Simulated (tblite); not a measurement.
# Geometry relaxation, with input and output: C₂H₇BrSi

System: C₂H₇BrSi, SMILES C[SiH](C)Br.
Method: GFN2-xTB geometry optimisation, gas phase (tblite 0.8.0).

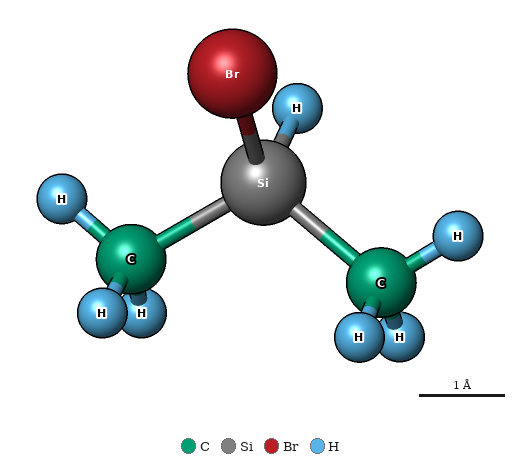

*The input geometry (ball-and-stick view, seen at a tilt).*

The input
```
{"job": {"kind": "relax", "xc": "GFN2-xTB", "basis": "xTB"}, "charge": 0, "multiplicity": 1}
C     -1.421600    -0.665900    -0.043000
Si    -0.143500     0.664700    -0.074900
C      1.583300    -0.041000    -0.066300
Br    -0.383900     1.922200     1.741600
H     -1.354900    -1.302200    -0.921000
H     -1.332400    -1.305900     0.835500
H     -2.436700    -0.231900    -0.031700
H     -0.323700     1.531400    -1.251400
H      1.756600    -0.667300     0.811100
H      2.322500     0.756000    -0.067300
H      1.739800    -0.657400    -0.958600
```

The first line tells a small driver script what to run in tblite; the rest is the geometry in Å.

Machine: 1 CPU thread, shared host.

Run as:
```bash
OMP_NUM_THREADS=1 python <driver script> task.json out
```

What the program printed
```
step      E/eV     max force
  0    -372.81059    1.313
  1    -372.83940    0.254
  2    -372.84341    0.220
  3    -372.84937    0.241
  4    -372.85487    0.259
  5    -372.85888    0.181
  6    -372.86102    0.157
  7    -372.86248    0.148
  8    -372.86350    0.124
  9    -372.86426    0.085
 10    -372.86478    0.059
 11    -372.86514    0.059
 12    -372.86543    0.054
 13    -372.86561    0.033
 14    -372.86572    0.029
 15    -372.86582    0.042
 16    -372.86592    0.049
 17    -372.86600    0.038
 18    -372.86604    0.022
 19    -372.86606    0.013
 20    -372.86608    0.014
 21    -372.86611    0.020
 22    -372.86614    0.024
 23    -372.86617    0.018
 24    -372.86620    0.014
 25    -372.86622    0.015
 26    -372.86624    0.012
 27    -372.86626    0.011
 28    -372.86627    0.007
```

Trajectory as extended XYZ (Å, eV, eV/Å), 9 of the 29 frames kept, from step=0 to step=28
```
11
Properties=species:S:1:pos:R:3:forces:R:3 step=0 energy=-372.81059
C    -1.4216   -0.6659   -0.0430   -1.1900  -0.5410   0.1210
Si   -0.1435    0.6647   -0.0749    0.2360   0.8240  -0.4630
C     1.5833   -0.0410   -0.0663    0.4550  -0.3500  -0.0840
Br   -0.3839    1.9222    1.7416   -0.0320   0.1120   0.0790
H    -1.3549   -1.3022   -0.9210   -0.0060  -0.0040   0.0140
H    -1.3324   -1.3059    0.8355   -0.0420   0.0430  -0.0650
H    -2.4367   -0.2319   -0.0317    0.4000  -0.2560   0.0210
H    -0.3237    1.5314   -1.2514   -0.0220   0.0380   0.2320
H     1.7566   -0.6673    0.8111    0.0640   0.0780  -0.1300
H     2.3225    0.7560   -0.0673    0.0770  -0.1060   0.0040
H     1.7398   -0.6574   -0.9586    0.0590   0.1610   0.2710
11
Properties=species:S:1:pos:R:3:forces:R:3 step=4 energy=-372.85487
C    -1.4531   -0.6816   -0.0412    0.1580   0.1130  -0.0180
Si   -0.1412    0.6847   -0.1004   -0.0340  -0.1930   0.1700
C     1.6016   -0.0462   -0.0671   -0.1070   0.0770  -0.0050
Br   -0.3871    1.9366    1.7470    0.0050  -0.0300  -0.1360
H    -1.3637   -1.3106   -0.9227   -0.0810  -0.0310   0.0500
H    -1.3420   -1.3108    0.8396   -0.0390   0.0230  -0.0450
H    -2.4477   -0.2489   -0.0277   -0.0860  -0.0730   0.0090
H    -0.3304    1.5595   -1.2453   -0.0390   0.1760  -0.0230
H     1.7682   -0.6676    0.8077    0.0190  -0.0020   0.0250
H     2.3440    0.7442   -0.0668    0.1130  -0.0060   0.0120
H     1.7568   -0.6567   -0.9489    0.0910  -0.0550  -0.0390
11
Properties=species:S:1:pos:R:3:forces:R:3 step=7 energy=-372.86248
C    -1.4566   -0.6802   -0.0424   -0.0440  -0.0090  -0.0070
Si   -0.1436    0.6807   -0.1033    0.0360   0.0310  -0.0350
C     1.6057   -0.0429   -0.0682    0.0410  -0.0260  -0.0220
Br   -0.3884    1.9418    1.7363    0.0040  -0.0320  -0.0900
H    -1.3768   -1.3183   -0.9187   -0.0290  -0.0050   0.0230
H    -1.3506   -1.3113    0.8380    0.0220   0.0320  -0.0180
H    -2.4621   -0.2651   -0.0247    0.0370  -0.0060  -0.0070
H    -0.3375    1.5896   -1.2386    0.0010  -0.0320   0.1440
H     1.7756   -0.6668    0.8074   -0.0410   0.0390  -0.0070
H     2.3648    0.7359   -0.0652   -0.0370   0.0020   0.0100
H     1.7750   -0.6608   -0.9464    0.0110   0.0070   0.0090
11
Properties=species:S:1:pos:R:3:forces:R:3 step=10 energy=-372.86478
C    -1.4580   -0.6790   -0.0439   -0.0070  -0.0290  -0.0060
Si   -0.1406    0.6775   -0.1052    0.0110  -0.0470  -0.0340
C     1.6086   -0.0436   -0.0709    0.0120  -0.0110  -0.0030
Br   -0.3882    1.9394    1.7228   -0.0030   0.0240   0.0280
H    -1.3839   -1.3214   -0.9155   -0.0020  -0.0250  -0.0340
H    -1.3499   -1.3077    0.8360    0.0280  -0.0020   0.0380
H    -2.4633   -0.2686   -0.0247   -0.0100   0.0520   0.0000
H    -0.3397    1.5958   -1.2223   -0.0070   0.0280   0.0090
H     1.7724   -0.6627    0.8077   -0.0190  -0.0040   0.0180
H     2.3664    0.7352   -0.0636   -0.0190   0.0260  -0.0010
H     1.7816   -0.6623   -0.9463    0.0160  -0.0130  -0.0130
11
Properties=species:S:1:pos:R:3:forces:R:3 step=14 energy=-372.86572
C    -1.4599   -0.6827   -0.0455    0.0080   0.0010  -0.0020
Si   -0.1393    0.6712   -0.1095   -0.0130   0.0260   0.0010
C     1.6113   -0.0457   -0.0726   -0.0130  -0.0020   0.0000
Br   -0.3883    1.9405    1.7195    0.0050  -0.0160  -0.0030
H    -1.3885   -1.3267   -0.9175   -0.0170  -0.0100   0.0130
H    -1.3464   -1.3057    0.8391   -0.0080   0.0010  -0.0110
H    -2.4630   -0.2636   -0.0245    0.0270   0.0040   0.0030
H    -0.3419    1.6038   -1.2143   -0.0020   0.0050  -0.0080
H     1.7689   -0.6616    0.8100    0.0070  -0.0030  -0.0070
H     2.3643    0.7382   -0.0631   -0.0170  -0.0020   0.0000
H     1.7884   -0.6650   -0.9474    0.0210  -0.0030   0.0130
11
Properties=species:S:1:pos:R:3:forces:R:3 step=18 energy=-372.86604
C    -1.4583   -0.6837   -0.0466   -0.0010   0.0060   0.0010
Si   -0.1404    0.6720   -0.1117    0.0140  -0.0050  -0.0160
C     1.6097   -0.0466   -0.0731    0.0060   0.0020   0.0000
Br   -0.3874    1.9378    1.7190    0.0020  -0.0110   0.0060
H    -1.3933   -1.3309   -0.9164   -0.0030   0.0000   0.0030
H    -1.3461   -1.3051    0.8390   -0.0010  -0.0010   0.0010
H    -2.4585   -0.2597   -0.0237   -0.0100   0.0010   0.0030
H    -0.3431    1.6077   -1.2140   -0.0010  -0.0020  -0.0060
H     1.7685   -0.6618    0.8098   -0.0030   0.0050   0.0010
H     2.3596    0.7398   -0.0627    0.0000   0.0040   0.0060
H     1.7947   -0.6668   -0.9456   -0.0030   0.0020   0.0020
11
Properties=species:S:1:pos:R:3:forces:R:3 step=21 energy=-372.86611
C    -1.4585   -0.6831   -0.0466   -0.0060  -0.0030   0.0000
Si   -0.1391    0.6717   -0.1142   -0.0150  -0.0060   0.0120
C     1.6103   -0.0465   -0.0732    0.0030   0.0020   0.0000
Br   -0.3868    1.9353    1.7193    0.0040  -0.0150  -0.0050
H    -1.3949   -1.3318   -0.9155   -0.0020   0.0040   0.0000
H    -1.3463   -1.3049    0.8389    0.0020   0.0080   0.0000
H    -2.4589   -0.2591   -0.0231    0.0010   0.0010   0.0020
H    -0.3435    1.6084   -1.2149    0.0010   0.0010  -0.0120
H     1.7682   -0.6611    0.8100   -0.0020   0.0010   0.0080
H     2.3591    0.7407   -0.0618    0.0100   0.0070   0.0020
H     1.7960   -0.6669   -0.9450    0.0040  -0.0020  -0.0070
11
Properties=species:S:1:pos:R:3:forces:R:3 step=24 energy=-372.86620
C    -1.4593   -0.6825   -0.0466   -0.0050  -0.0060  -0.0020
Si   -0.1390    0.6707   -0.1171   -0.0070   0.0060   0.0000
C     1.6114   -0.0459   -0.0734   -0.0050   0.0030   0.0000
Br   -0.3852    1.9288    1.7196    0.0020  -0.0030   0.0010
H    -1.3977   -1.3326   -0.9144   -0.0040   0.0010  -0.0100
H    -1.3461   -1.3035    0.8391    0.0020   0.0060   0.0080
H    -2.4593   -0.2574   -0.0217   -0.0010   0.0010   0.0010
H    -0.3438    1.6085   -1.2181    0.0040  -0.0120   0.0060
H     1.7672   -0.6596    0.8112    0.0010   0.0050  -0.0040
H     2.3588    0.7431   -0.0599    0.0040  -0.0090  -0.0030
H     1.7986   -0.6670   -0.9447    0.0110   0.0080   0.0050
11
Properties=species:S:1:pos:R:3:forces:R:3 step=28 energy=-372.86627
C    -1.4606   -0.6827   -0.0470    0.0010   0.0020  -0.0010
Si   -0.1397    0.6700   -0.1187    0.0040  -0.0050   0.0030
C     1.6115   -0.0449   -0.0736    0.0030  -0.0010   0.0000
Br   -0.3840    1.9245    1.7201   -0.0010   0.0040   0.0040
H    -1.4005   -1.3329   -0.9149   -0.0050   0.0000   0.0020
H    -1.3459   -1.3015    0.8403   -0.0020   0.0000  -0.0030
H    -2.4600   -0.2564   -0.0207   -0.0010  -0.0010   0.0000
H    -0.3436    1.6071   -1.2196    0.0000  -0.0020  -0.0020
H     1.7667   -0.6579    0.8115   -0.0010   0.0000   0.0000
H     2.3596    0.7433   -0.0592   -0.0010   0.0030  -0.0010
H     1.8020   -0.6659   -0.9440    0.0030   0.0010  -0.0020
```

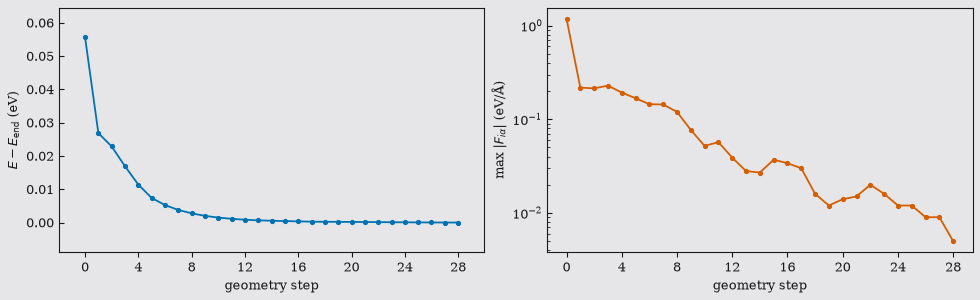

*Progress of the relaxation, step by step (steps are counted from 0).*

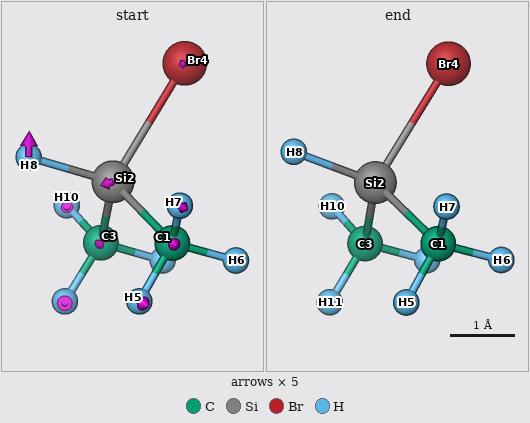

*Before (left) and after (right) the relaxation, at one scale (ball-and-stick view, seen at an oblique angle). The pink arrows give the displacements, magnified 5 times.*

H8 moves most after the best rigid fit: 0.084 Å. Largest moves by element: H 0.084 Å, Si 0.044 Å, C 0.043 Å, Br 0.022 Å. Among the contacts that change: C1–Si2 1.845 → 1.892 Å, Si2–C3 1.865 → 1.892 Å, C1–H7 1.104 → 1.087 Å, Si2–Br4 2.222 → 2.239 Å. Among the angles that change: Br4–Si2–H8 107.9° → 104.1°, C3–Si2–H8 109.9° → 112.9°, C1–Si2–H8 110.7° → 113.0°. The energy falls by 0.056 eV in 28 geometry steps. The largest force component goes from 1.2 to 0.005 eV/Å. (Atoms are counted from 1 in the order of the input.)

Key numbers

```tsv
quantity	value
outcome	converged
total energy	−372.8663 eV
peak memory	0.18 GiB
```

Cost: the GFN2-xTB geometry optimisation behind this (11 atoms in its input) took 0.11 s of wall time on one thread of Arm Neoverse V2. The machine was shared with other jobs, which can slow a run.
